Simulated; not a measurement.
Geometry relaxation, with input and output: AlSiH$_{4}$Cl (charge +1)

The run: geometry relaxation of AlSiH$_{4}$Cl, charge +1, multiplicity 2. Method and program: HF/STO-3G, UHF.

The geometry was optimised with HF/STO-3G. Figures and captions count atoms from 1; the log counts them from 0 in places.

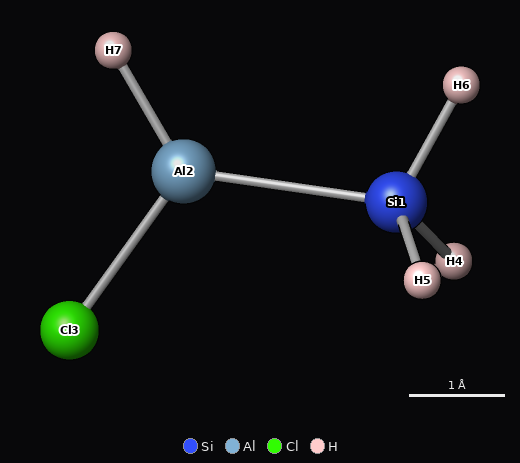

Figure 1. The starting structure (ball-and-stick view, seen at a tilt; atoms are numbered from 1 in the order of the input). Sticks mark near contacts.

**Input file**
```yaml
crystal:
  periodic: [false, false, false]
  atoms:
    - {symbol: Si, position_ang: [-0.807254, 0.545157, -0.293315]}
    - {symbol: Al, position_ang: [1.020409, -0.564012, 0.514194]}
    - {symbol: Cl, position_ang: [1.762170, -2.173293, -0.587043]}
    - {symbol: H, position_ang: [-1.933785, -0.315832, -0.428812]}
    - {symbol: H, position_ang: [-0.556616, 1.119551, -1.572392]}
    - {symbol: H, position_ang: [-1.196739, 1.607948, 0.571496]}
    - {symbol: H, position_ang: [1.773015, -0.287520, 1.750271]}
basis:
  gaussian:
    orbitals: STO-3G
total_charge: 1
magnetization:
  spin_polarized: true
  initial_magnetization: 1
hamiltonian:
  xc: hf
relax: {}
```

Launched with:
```bash
dft run input.yaml --threads 1 --pin off --max-ram 3480MiB --events-out events.jsonl --progress --plain --runs-dir runs
```

**Log**
```
The last accepted step is kept in runs//last_step.txt (removed where the run ends without a failure and the disk answers)
Functional definition: HF
  name "HF"
  exchange = exact_x
  correlation = 0
384 factors; integrals over basis functions are off by at most 8.9e-6 eV
mean field evaluation 1: about -26700.8011 eV, gradient 1.5e1 eV
mean field evaluation 2: about -26700.8124 eV, gradient 1.5e1 eV
mean field evaluation 4: about -26703.4471 eV, gradient 9.5e-1 eV
mean field evaluation 8: about -26703.4817 eV, gradient 6.6e-4 eV
mean field evaluation 16: about -26703.3750 eV, gradient 1.1e0 eV
mean field evaluation 32: about -26703.3257 eV, gradient 7.7e-1 eV
mean field evaluation 64: about -26703.3365 eV, gradient 4.3e-1 eV
mean field -26703.48077976 eV, -981.3348183870 hartree, gradient 1.8e-5 eV, S^2 0.764052; 2 other end points of the search recorded, 0 dependent functions left out
the calculation of the forces begins
reference -26703.48077976 eV, -981.3348183870 hartree; 24, 23 occupied and 7, 8 virtual orbitals, 384 factors
relax step   1: F+E_penalty+E_count = -26703.48077976 eV  Δ(F+E_penalty+E_count) = +0.000e0 eV  max|allowed force component| = 3.701e0 eV/Å  Δτ_max = 0.0000 Å  (144 SCF iters, accepted)
these checks for a lower state are left out or cut short: starts, cluster_reference, orbital_swaps, neighbouring_geometries, increment
384 factors; integrals over basis functions are off by at most 1.7e-5 eV
mean field -26704.32839182 eV, -981.3659675556 hartree, gradient 2.4e-5 eV, S^2 0.757961; 0 other end points of the search recorded, 0 dependent functions left out
the calculation of the forces begins
reference -26704.32839182 eV, -981.3659675556 hartree; 24, 23 occupied and 7, 8 virtual orbitals, 384 factors
relax step   2: F+E_penalty+E_count = -26704.32839182 eV  Δ(F+E_penalty+E_count) = -8.476e-1 eV  max|allowed force component| = 1.106e0 eV/Å  Δτ_max = 0.1948 Å  (31 SCF iters, accepted)
these checks for a lower state are left out or cut short: starts, cluster_reference, orbital_swaps, neighbouring_geometries, increment
384 factors; integrals over basis functions are off by at most 1.5e-5 eV
mean field -26704.45183513 eV, -981.3705040135 hartree, gradient 2.4e-5 eV, S^2 0.756664; 0 other end points of the search recorded, 0 dependent functions left out
the calculation of the forces begins
reference -26704.45183513 eV, -981.3705040135 hartree; 24, 23 occupied and 7, 8 virtual orbitals, 384 factors
relax step   3: F+E_penalty+E_count = -26704.45183513 eV  Δ(F+E_penalty+E_count) = -1.234e-1 eV  max|allowed force component| = 4.866e-1 eV/Å  Δτ_max = 0.1375 Å  (32 SCF iters, accepted)
these checks for a lower state are left out or cut short: starts, cluster_reference, orbital_swaps, neighbouring_geometries, increment
384 factors; integrals over basis functions are off by at most 1.4e-5 eV
mean field -26704.46426426 eV, -981.3709607756 hartree, gradient 2.7e-5 eV, S^2 0.755679; 0 other end points of the search recorded, 0 dependent functions left out
the calculation of the forces begins
reference -26704.46426426 eV, -981.3709607756 hartree; 24, 23 occupied and 7, 8 virtual orbitals, 384 factors
relax step   4: F+E_penalty+E_count = -26704.46426426 eV  Δ(F+E_penalty+E_count) = -1.243e-2 eV  max|allowed force component| = 1.868e-1 eV/Å  Δτ_max = 0.0441 Å  (25 SCF iters, accepted)
these checks for a lower state are left out or cut short: starts, cluster_reference, orbital_swaps, neighbouring_geometries, increment
384 factors; integrals over basis functions are off by at most 1.3e-5 eV
mean field -26704.46544193 eV, -981.3710040543 hartree, gradient 2.2e-5 eV, S^2 0.755354; 0 other end points of the search recorded, 0 dependent functions left out
the calculation of the forces begins
reference -26704.46544193 eV, -981.3710040543 hartree; 24, 23 occupied and 7, 8 virtual orbitals, 384 factors
relax step   5: F+E_penalty+E_count = -26704.46544193 eV  Δ(F+E_penalty+E_count) = -1.178e-3 eV  max|allowed force component| = 1.605e-2 eV/Å  Δτ_max = 0.0109 Å  (27 SCF iters, accepted)
these checks for a lower state are left out or cut short: starts, cluster_reference, orbital_swaps, neighbouring_geometries, increment
384 factors; integrals over basis functions are off by at most 1.4e-5 eV
mean field evaluation 96: about -26704.4557 eV, gradient 2.3e-1 eV
mean field -26704.46568935 eV, -981.3710131467 hartree, gradient 2.2e-5 eV, S^2 0.755361; 0 other end points of the search recorded, 0 dependent functions left out
the calculation of the forces begins
reference -26704.46568935 eV, -981.3710131467 hartree; 24, 23 occupied and 7, 8 virtual orbitals, 384 factors
relax step   6: F+E_penalty+E_count = -26704.46568935 eV  Δ(F+E_penalty+E_count) = -2.474e-4 eV  max|allowed force component| = 1.054e-2 eV/Å  Δτ_max = 0.0157 Å  (27 SCF iters, accepted)
these checks for a lower state are left out or cut short: starts, cluster_reference, orbital_swaps, neighbouring_geometries, increment
384 factors; integrals over basis functions are off by at most 1.4e-5 eV
mean field -26704.46572229 eV, -981.3710143573 hartree, gradient 2.1e-5 eV, S^2 0.755333; 0 other end points of the search recorded, 0 dependent functions left out
the calculation of the forces begins
reference -26704.46572229 eV, -981.3710143573 hartree; 24, 23 occupied and 7, 8 virtual orbitals, 384 factors
relax step   7: F+E_penalty+E_count = -26704.46572229 eV  Δ(F+E_penalty+E_count) = -3.294e-5 eV  max|allowed force component| = 2.560e-3 eV/Å  Δτ_max = 0.0065 Å  (28 SCF iters, accepted)
```

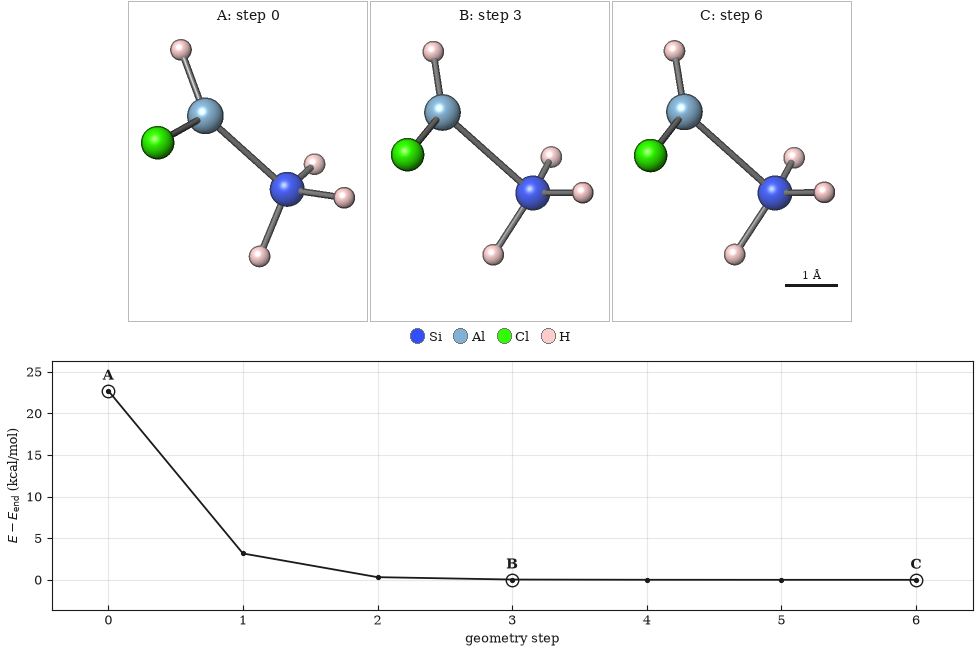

Figure 2. Frames of the relaxation (ball-and-stick view, seen at a tilt) above the curves, on which the letters mark them (the first geometry is step 0 here and step 1 in the log).

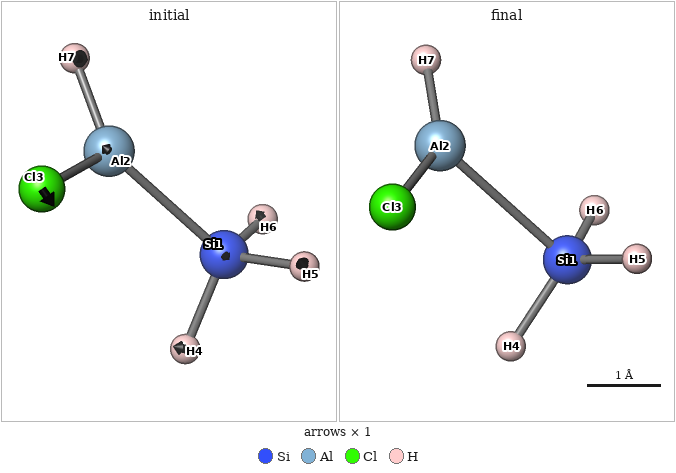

Figure 3. Before (left) and after (right) the relaxation, at one scale (ball-and-stick view, seen at a tilt). The black arrows give the displacements, at true length. The energy falls by 22.7 kcal/mol in 6 geometry steps. The largest force component goes from 3.7 to 0.0026 eV/Å. The largest moves after the best rigid fit, 0.30 Å, are those of Cl3 and H7. Largest moves by element: Cl 0.30 Å, H 0.30 Å, Al 0.14 Å, Si 0.11 Å. Among the contacts that change: Si1–Al2 2.285 → 2.528 Å, Al2–Cl3 2.086 → 2.034 Å. Among the angles that change: Cl3–Al2–H7 114.0° → 142.1°, Si1–Al2–H7 127.9° → 111.4°, Si1–Al2–Cl3 118.2° → 106.5°. (Atoms are counted from 1 in the order of the input.)

```
384 factors; integrals over basis functions are off by at most 1.4e-5 eV
mean field -26704.46572229 eV, -981.3710143573 hartree, gradient 2.1e-5 eV, S^2 0.755333; 1 other end points of the search recorded, 0 dependent functions left out
the calculation of the forces begins
reference -26704.46572229 eV, -981.3710143573 hartree; 24, 23 occupied and 7, 8 virtual orbitals, 384 factors
Total energy: -26704.46572229 eV, -981.3710143573 hartree
Atom 0 at    -0.892944     0.591162    -0.338208 Å, force     0.001560    -0.000281     0.001272 eV/Å
Atom 1 at     1.129302    -0.638487     0.551616 Å, force    -0.000666     0.001830     0.002560 eV/Å
Atom 2 at     1.540402    -2.117809    -0.782993 Å, force     0.000488    -0.001253    -0.001294 eV/Å
Atom 3 at    -1.841586    -0.473687    -0.378229 Å, force     0.000703    -0.000200    -0.001249 eV/Å
Atom 4 at    -0.381523     1.046739    -1.589758 Å, force    -0.000568    -0.001228    -0.000392 eV/Å
Atom 5 at    -1.087618     1.581117     0.669395 Å, force    -0.000758     0.001789     0.001236 eV/Å
Atom 6 at     1.595168    -0.057035     1.822576 Å, force    -0.000760    -0.000657    -0.002132 eV/Å
Dipole moment:    -0.414696     0.919378     0.640173 e Å
```

**Trajectory as extended XYZ (Å, eV, eV/Å), 7 frames, from step=1 to step=7**
```
7
Properties=species:S:1:pos:R:3:forces:R:3 step=1 energy=-26703.48078
Si   -0.8073    0.5452   -0.2933   -3.7014   2.2536  -1.6261
Al    1.0204   -0.5640    0.5142    2.8027  -2.5211   0.2264
Cl    1.7622   -2.1733   -0.5870   -0.7750   0.8626   0.1412
H    -1.9338   -0.3158   -0.4288    0.3732  -0.8523   0.2935
H    -0.5566    1.1196   -1.5724    0.9206  -0.2828  -0.1605
H    -1.1967    1.6079    0.5715    0.6724  -0.0917   0.6946
H     1.7730   -0.2875    1.7503   -0.2924   0.6318   0.4309
7
Properties=species:S:1:pos:R:3:forces:R:3 step=2 energy=-26704.32839
Si   -0.9251    0.6111   -0.3522   -0.5734   0.4479  -0.1331
Al    1.0499   -0.6004    0.5042    1.1064  -0.4592   0.7502
Cl    1.6423   -2.1452   -0.6951   -0.2679   0.2071  -0.0636
H    -1.8913   -0.4809   -0.3836    0.5551   0.6570  -0.0016
H    -0.3935    1.0797   -1.6270   -0.3402  -0.2761   0.7431
H    -1.0804    1.6050    0.7080    0.0542  -0.6326  -0.7282
H     1.6593   -0.1374    1.8000   -0.5343   0.0559  -0.5669
7
Properties=species:S:1:pos:R:3:forces:R:3 step=3 energy=-26704.45183
Si   -0.9041    0.6034   -0.3366    0.0376  -0.0177   0.0229
Al    1.1174   -0.6540    0.5184    0.1987   0.1720   0.4486
Cl    1.5960   -2.1600   -0.7684   -0.0647   0.1071   0.0548
H    -1.8567   -0.4677   -0.3716    0.1123   0.1793  -0.0162
H    -0.3864    1.0641   -1.5920   -0.1130  -0.0558   0.1713
H    -1.0692    1.5846    0.6958   -0.0092  -0.1465  -0.1948
H     1.5642   -0.0384    1.8088   -0.1618  -0.2384  -0.4866
7
Properties=species:S:1:pos:R:3:forces:R:3 step=4 energy=-26704.46426
Si   -0.8913    0.5901   -0.3377   -0.0401   0.0203  -0.0220
Al    1.1258   -0.6445    0.5401    0.0770   0.0773   0.1868
Cl    1.5623   -2.1321   -0.7742   -0.0023  -0.0217  -0.0297
H    -1.8509   -0.4636   -0.3796   -0.0060  -0.0296   0.0031
H    -0.3925    1.0554   -1.5898    0.0226   0.0000  -0.0207
H    -1.0690    1.5715    0.6798   -0.0097   0.0273   0.0224
H     1.5768   -0.0448    1.8158   -0.0414  -0.0735  -0.1400
7
Properties=species:S:1:pos:R:3:forces:R:3 step=5 energy=-26704.46544
Si   -0.8938    0.5912   -0.3393    0.0132  -0.0076   0.0066
Al    1.1295   -0.6420    0.5477   -0.0160   0.0086  -0.0084
Cl    1.5542   -2.1260   -0.7765   -0.0041  -0.0030  -0.0086
H    -1.8489   -0.4674   -0.3800   -0.0013  -0.0108   0.0005
H    -0.3894    1.0527   -1.5911    0.0081  -0.0011  -0.0072
H    -1.0757    1.5750    0.6762   -0.0096   0.0126   0.0043
H     1.5853   -0.0515    1.8175    0.0097   0.0011   0.0128
7
Properties=species:S:1:pos:R:3:forces:R:3 step=6 energy=-26704.46569
Si   -0.8935    0.5921   -0.3377    0.0067   0.0019   0.0105
Al    1.1292   -0.6404    0.5494   -0.0056   0.0056  -0.0002
Cl    1.5455   -2.1214   -0.7814   -0.0030   0.0002  -0.0032
H    -1.8425   -0.4723   -0.3770   -0.0011  -0.0037  -0.0053
H    -0.3819    1.0485   -1.5888   -0.0008  -0.0033  -0.0056
H    -1.0882    1.5821    0.6700    0.0020  -0.0018   0.0000
H     1.5926   -0.0565    1.8199    0.0019   0.0011   0.0038
7
Properties=species:S:1:pos:R:3:forces:R:3 step=7 energy=-26704.46572
Si   -0.8929    0.5912   -0.3382    0.0016  -0.0003   0.0013
Al    1.1293   -0.6385    0.5516   -0.0007   0.0018   0.0026
Cl    1.5404   -2.1178   -0.7830    0.0005  -0.0013  -0.0013
H    -1.8416   -0.4737   -0.3782    0.0007  -0.0002  -0.0012
H    -0.3815    1.0467   -1.5898   -0.0006  -0.0012  -0.0004
H    -1.0876    1.5811    0.6694   -0.0008   0.0018   0.0012
H     1.5952   -0.0570    1.8226   -0.0008  -0.0007  -0.0021
```

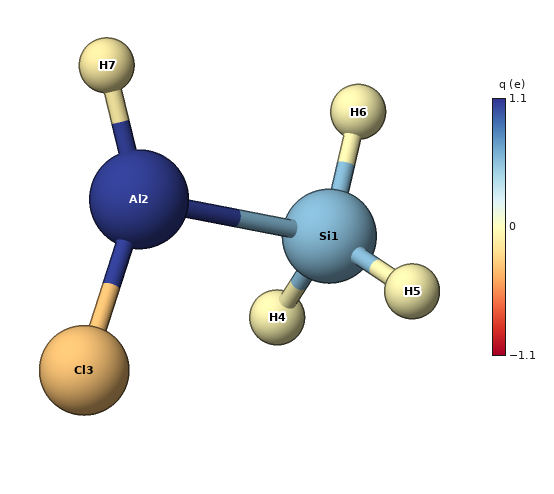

Figure 4. Mulliken charges, as the colour of each atom (ball-and-stick view, seen at a tilt; atoms are numbered from 1 in the order of the input; Mulliken charges depend strongly on the basis). By element: Si +0.57, Al +1.05, Cl −0.33 and H −0.11 to −0.06 e.

**Key numbers**

```json
{"quantity": "outcome", "value": "converged"}
{"quantity": "total energy", "value": "−981.371014 hartree"}
{"quantity": "basis functions", "value": "31"}
{"quantity": "largest force", "value": "0.003 eV/Å"}
{"quantity": "⟨S²⟩", "value": "0.755"}
{"quantity": "SCF solution under orbital rotations", "value": "stable"}
{"quantity": "hardware", "value": "1 thread of Arm Neoverse V1, 112 GiB of memory available, shared host"}
{"quantity": "wall time", "value": "6 s"}
{"quantity": "peak memory", "value": "0.1 GiB"}
```
